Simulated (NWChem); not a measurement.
# Single-point calculation of SiH$_{3}$F (charge +1)

The run: single-point calculation of SiH$_{3}$F, charge +1, multiplicity 2. Method and program: CCSD/6-311G**, UHF (NWChem 7.3.0).

The run did not end well. The geometry is that of the parent species in another charge or spin state. The geometry comes from this level: PBE0-D4/def2-TZVP.

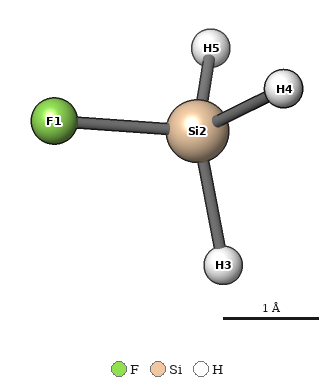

Fig. 1: The input geometry (ball-and-stick view, seen at a tilt; atoms are numbered from 1 in the order of the input). Bond lengths as drawn: F–Si 1.60 Å and H–Si 1.48 Å.

The input
```
start fh3si
title "FH3Si ccsd"
memory 2200 mb
charge 1

geometry units angstroms noautosym nocenter noautoz
  F       -1.274600       0.162800       0.858000
  Si       0.043300      -0.019300      -0.030700
  H       -0.367800      -0.192600      -1.443700
  H        0.768600      -1.217900       0.451600
  H        0.880500       1.193400       0.123400
end

basis spherical bse
  * library 6-311G**
end

scf
  doublet
  uhf
  thresh 1e-08
  maxiter 80
  print low
end

tce
  scf
  ccsd
  freeze core 6
  maxiter 60
end

task tce energy
```

Launch command:
```bash
nwchem fh3si.nw > fh3si.out
```

The program's output
```
Northwest Computational Chemistry Package (NWChem) 7.3.0
             --------------------------------------------------------

           Job information
           ---------------

    nwchem branch   = 7.3.0
    use scalapack   = T
    input           = fh3si.nw
    prefix          = fh3si.
    data base       = ./fh3si.db
    status          = startup
    nproc           =        1

           Memory information
           ------------------

    heap     =     72089594 doubles =      550.0 Mbytes
    stack    =     72089599 doubles =      550.0 Mbytes
    global   =    144179200 doubles =     1100.0 Mbytes (distinct from heap & stack)
    total    =    288358393 doubles =     2200.0 Mbytes
    verify   = yes
    hardfail = no

           Directory information
           ---------------------

  0 permanent = .
  0 scratch   = .

                                NWChem Input Module
                                -------------------

                                    FH3Si ccsd
                                    ----------

 Scaling coordinates for geometry "geometry" by  1.889725989
 (inverse scale =  0.529177249)

                             Geometry "geometry" -> ""
                             -------------------------

 Output coordinates in angstroms (scale by  1.889725989 to convert to a.u.)

  No.       Tag          Charge          X              Y              Z
 ---- ---------------- ---------- -------------- -------------- --------------
    1 F                    9.0000    -1.27460000     0.16280000     0.85800000
    2 Si                  14.0000     0.04330000    -0.01930000    -0.03070000
    3 H                    1.0000    -0.36780000    -0.19260000    -1.44370000
    4 H                    1.0000     0.76860000    -1.21790000     0.45160000
    5 H                    1.0000     0.88050000     1.19340000     0.12340000

      Atomic Mass
      -----------

      F                 18.998400
      Si                27.976930
      H                  1.007825

 Effective nuclear repulsion energy (a.u.)      63.0428117906

            Nuclear Dipole moment (a.u.)
            ----------------------------
        X                 Y               Z
 ---------------- ---------------- ----------------
   -18.1109449020     1.8479630442    12.1386548876

            XYZ format geometry
            -------------------
     5
 geometry
 F                    -1.27460000     0.16280000     0.85800000
 Si                    0.04330000    -0.01930000    -0.03070000
 H                    -0.36780000    -0.19260000    -1.44370000
 H                     0.76860000    -1.21790000     0.45160000
 H                     0.88050000     1.19340000     0.12340000

 ==============================================================================
                                internuclear distances
 ------------------------------------------------------------------------------
       center one      |      center two      | atomic units |  angstroms
 ------------------------------------------------------------------------------
    2 Si               |   1 F                |     3.02345  |     1.59994
    3 H                |   2 Si               |     2.80012  |     1.48176
    4 H                |   2 Si               |     2.79993  |     1.48166
    5 H                |   2 Si               |     2.79992  |     1.48165
 ------------------------------------------------------------------------------
                         number of included internuclear distances:          4
 ==============================================================================

 ==============================================================================
                                 internuclear angles
 ------------------------------------------------------------------------------
        center 1       |       center 2       |       center 3       |  degrees
 ------------------------------------------------------------------------------
    1 F                |   2 Si               |   3 H                |   108.33
    1 F                |   2 Si               |   4 H                |   108.33
    1 F                |   2 Si               |   5 H                |   108.33
    3 H                |   2 Si               |   4 H                |   110.59
    3 H                |   2 Si               |   5 H                |   110.59
    4 H                |   2 Si               |   5 H                |   110.59
 ------------------------------------------------------------------------------
                            number of included internuclear angles:          6
 ==============================================================================

 Summary of "ao basis" -> "" (spherical)
 ------------------------------------------------------------------------------
       Tag                 Description            Shells   Functions and Types
 ---------------- ------------------------------  ------  ---------------------
 *                          6-311G**                  on all atoms

                      Basis "ao basis" -> "ao basis" (spherical)
                      -----
  [basis functions not shown]

 Summary of "ao basis" -> "ao basis" (spherical)
 ------------------------------------------------------------------------------
       Tag                 Description            Shells   Functions and Types
 ---------------- ------------------------------  ------  ---------------------
 F                          6-311G**                 8       18   4s3p1d
 Si                         6-311G**                12       26   6s5p1d
 H                          6-311G**                 4        6   3s1p

                                 NWChem SCF Module
                                 -----------------

                                    FH3Si ccsd

  ao basis        = "ao basis"
  functions       =    62
  atoms           =     5
  alpha electrons =    13
  beta  electrons =    12
  charge          =   1.00
  wavefunction    = UHF
  input vectors   = atomic
  output vectors  = ./fh3si.movecs
  use symmetry    = F
  symmetry adapt  = F

 Forming initial guess at       0.0s

 Starting SCF solution at       0.1s

  ga_iter_lsolve: convergence stagnant ... aborting solve
  ga_iter_lsolve: convergence stagnant ... aborting solve

       Final UHF  results
       ------------------

         Total SCF energy =   -389.745996537499
      One electron energy =   -660.094381546828
      Two electron energy =    207.305573218721
 Nuclear repulsion energy =     63.042811790608

                       Sz =      0.5000
                 Sz(Sz+1) =      0.7500
                      S^2 =      0.7710

        Time for solution =     17.0s

                   NWChem Extensible Many-Electron Theory Module
                   ---------------------------------------------

              ======================================================
                   This portion of the program was automatically
                  generated by a Tensor Contraction Engine (TCE).
                  The development of this portion of the program
                 and TCE was supported by US Department of Energy,
                Office of Science, Office of Basic Energy Science.
                      TCE is a product of Battelle and PNNL.
              ======================================================

                                    FH3Si ccsd

            General Information
            -------------------
      Number of processors :     1
         Wavefunction type : Unrestricted Hartree-Fock
          No. of electrons :    25
           Alpha electrons :    13
            Beta electrons :    12
           No. of orbitals :   124
            Alpha orbitals :    62
             Beta orbitals :    62
        Alpha frozen cores :     6
         Beta frozen cores :     6
     Alpha frozen virtuals :     0
      Beta frozen virtuals :     0
         Spin multiplicity : doublet
    Number of AO functions :    62
       Number of AO shells :    32
        Use of symmetry is : off
      Symmetry adaption is : off
         Schwarz screening : 0.10D-09

          Correlation Information
          -----------------------
          Calculation type : Coupled-cluster singles & doubles
   Perturbative correction : none
            Max iterations :       60
        Residual threshold : 0.10D-06
     T(0) DIIS level shift : 0.00D+00
     L(0) DIIS level shift : 0.00D+00
     T(1) DIIS level shift : 0.00D+00
     L(1) DIIS level shift : 0.00D+00
     T(R) DIIS level shift : 0.00D+00
     T(I) DIIS level shift : 0.00D+00
   CC-T/L Amplitude update :  5-th order DIIS
                I/O scheme : Global Array Library
        L-threshold :  0.10D-06
        EOM-threshold :  0.10D-06
 no EOMCCSD initial starts read in
 TCE RESTART OPTIONS
 READ_INT:   F
 WRITE_INT:  F
 READ_TA:    F
 WRITE_TA:   F
 READ_XA:    F
 WRITE_XA:   F
 READ_IN3:   F
 WRITE_IN3:  F
 SLICE:      F
 D4D5:       F
 quantumc:   F
 qrotation:  F
 pwtce:      F
 qducc:      F
 nacto:                         0
 nrotv:                         0
 nrot:                          0

            Memory Information
            ------------------
          Available GA space size is     144171512 doubles
          Available MA space size is     144175356 doubles

 Maximum block size        32 doubles

 tile_dim =     25

 Block   Spin    Irrep     Size     Offset   Alpha
 -------------------------------------------------
   1    alpha     a      7 doubles       0       1
   2    beta      a      6 doubles       7       2
   3    alpha     a     24 doubles      13       3
   4    alpha     a     25 doubles      37       4
   5    beta      a     25 doubles      62       5
   6    beta      a     25 doubles      87       6

 Global array virtual files algorithm will be used

 Parallel file system coherency ......... OK

 Fock matrix recomputed
 1-e file size   =             6272
 1-e file name   = ./fh3si.f1

 tce_ao2e: fast2e=1
 half-transformed integrals in memory

 2-e (intermediate) file size =        28983760
 2-e (intermediate) file name = ./fh3si.v2i

 tce_mo2e: fast2e=1
 2-e integrals stored in memory

 2-e file size   =         19532266
 2-e file name   = ./fh3si.v2
 T1-number-of-tasks                    4

 t1 file size   =              643
 t1 file name   = ./fh3si.t1
 t1 file handle =       -998
 T2-number-of-boxes                   10

 t2 file size   =           258649
 t2 file name   = ./fh3si.t2
 t2 file handle =       -995
CCSD iterations
 ---------------------------------------------------------
 Iter          Residuum       Correlation     Cpu    Wall
 ---------------------------------------------------------
NEW TASK SCHEDULING
CCSD_T1_NTS --- OK
CCSD_T2_NTS --- OK
    1   0.1637809165325  -0.2999772085024     0.2     0.2
    2   0.0451909604895  -0.3089067170419     0.2     0.2
    3   0.0216945291118  -0.3163008537139     0.2     0.2
    4   0.0143088553068  -0.3179800942287     0.2     0.2
    5   0.0102112691558  -0.3191553794351     0.2     0.2
 MICROCYCLE DIIS UPDATE:                    5                    5
    6   0.0056569381596  -0.3205322859552     0.2     0.2
    7   0.0045406594718  -0.3206966722129     0.2     0.2
    8   0.0030327284173  -0.3208010722005     0.2     0.2
    9   0.0027425878603  -0.3208186365624     0.2     0.2
   10   0.0020460651889  -0.3208948844216     0.2     0.2
 MICROCYCLE DIIS UPDATE:                   10                    5
   11   0.0003850973038  -0.3211301914423     0.2     0.2
   12   0.0002022127935  -0.3211509811864     0.2     0.2
   13   0.0001046547269  -0.3211656334269     0.2     0.2
   14   0.0000850020376  -0.3211689114702     0.2     0.2
   15   0.0000525092823  -0.3211721611088     0.2     0.2
 MICROCYCLE DIIS UPDATE:                   15                    5
   16   0.0000261919435  -0.3211757217970     0.2     0.2
   17   0.0000211940390  -0.3211760787163     0.2     0.2
   18   0.0000143491851  -0.3211763961469     0.2     0.2
   19   0.0000129084133  -0.3211763634140     0.2     0.2
   20   0.0000098717204  -0.3211766019551     0.2     0.2
 MICROCYCLE DIIS UPDATE:                   20                    5
   21   0.0000044636725  -0.3211771703708     0.2     0.2
   22   0.0000040308559  -0.3211773336320     0.2     0.2
   23   0.0000038592672  -0.3211774310274     0.2     0.2
   24   0.0000038165713  -0.3211774624818     0.2     0.2
   25   0.0000037648638  -0.3211774938275     0.2     0.2
 MICROCYCLE DIIS UPDATE:                   25                    5
   26   0.0000036186948  -0.3211775937377     0.2     0.2
   27   0.0000035320329  -0.3211776098276     0.2     0.2
   28   0.0000035011224  -0.3211776009832     0.2     0.2
   29   0.0000034735278  -0.3211775894159     0.2     0.2
   30   0.0000034492912  -0.3211775833068     0.2     0.2
 MICROCYCLE DIIS UPDATE:                   30                    5
   31   0.0000029110699  -0.3211773268262     0.2     0.2
   32   0.0000026980886  -0.3211773800021     0.2     0.2
   33   0.0000025250190  -0.3211774549188     0.2     0.2
   34   0.0000024918182  -0.3211774705550     0.2     0.2
   35   0.0000024356757  -0.3211774988808     0.2     0.2
 MICROCYCLE DIIS UPDATE:                   35                    5
   36   0.0000023277968  -0.3211775739843     0.2     0.2
   37   0.0000022859499  -0.3211775915032     0.2     0.2
   38   0.0000022666055  -0.3211775841771     0.2     0.2
   39   0.0000022497002  -0.3211775801510     0.2     0.2
   40   0.0000022337747  -0.3211775757097     0.2     0.2
 MICROCYCLE DIIS UPDATE:                   40                    5
   41   0.0000018701885  -0.3211774142055     0.2     0.2
   42   0.0000016265667  -0.3211774825758     0.2     0.2
   43   0.0000015990465  -0.3211774957660     0.2     0.2
   44   0.0000015460123  -0.3211775174871     0.2     0.2
   45   0.0000015284426  -0.3211775247878     0.2     0.2
 MICROCYCLE DIIS UPDATE:                   45                    5
   46   0.0000014663535  -0.3211775801456     0.2     0.2
   47   0.0000014480138  -0.3211775791727     0.2     0.2
   48   0.0000014359156  -0.3211775765860     0.2     0.2
   49   0.0000014248761  -0.3211775730681     0.2     0.2
   50   0.0000014152480  -0.3211775712666     0.2     0.2
 MICROCYCLE DIIS UPDATE:                   50                    5
   51   0.0000011936853  -0.3211774670394     0.2     0.2
   52   0.0000010588051  -0.3211775202528     0.2     0.2
   53   0.0000010216047  -0.3211775301654     0.2     0.2
   54   0.0000009999718  -0.3211775408054     0.2     0.2
   55   0.0000009896506  -0.3211775456081     0.2     0.2
 MICROCYCLE DIIS UPDATE:                   55                    5
   56   0.0000009710656  -0.3211775630946     0.2     0.2
   57   0.0000009699648  -0.3211775617929     0.2     0.2
   58   0.0000009733457  -0.3211775617891     0.2     0.2
   59   0.0000009835424  -0.3211775621189     0.2     0.2
   60   0.0000010044107  -0.3211775624469     0.2     0.2
 MICROCYCLE DIIS UPDATE:                   60                    5
  0 ga offset                   0 size_xx_perproc                 643mx    1
 WRITE TENSOR
  filename: ./fh3si.t1amp.000000
  unit nr:       79
  file size:            643
  rec_mem (KB):     2048
  rec_size:         262144
  number of tasks:            1
  0 ga offset                   0 size_xx_perproc              258649mx    1
 WRITE TENSOR
  filename: ./fh3si.t2amp.000000
  unit nr:       80
  file size:         258649
  rec_mem (KB):     2048
  rec_size:         262144
  number of tasks:            1
 ------------------------------------------------------------------------
 ccsd_energy_loc: maxiter exceeded                  61
 ------------------------------------------------------------------------
 ------------------------------------------------------------------------
  current input line :
    33: task tce energy
 ------------------------------------------------------------------------
 ------------------------------------------------------------------------
 This type of error is most commonly associated with calculations not reaching convergence criteria
 ------------------------------------------------------------------------

0:ccsd_energy_loc: maxiter exceeded:Received an Error in Communication
  Errorcode: 61
```

What the run reported

```tsv
quantity	value
outcome	not converged
basis functions	62
hardware	1 thread of Intel Xeon @ 2.60GHz (Ice Lake), 24 GiB of memory available, shared host
wall time	35 s
peak memory	0.46 GiB
```

What went wrong

The run did not converge. Its last values are not results. Notes on the run: ccsd_energy_loc: maxiter exceeded.
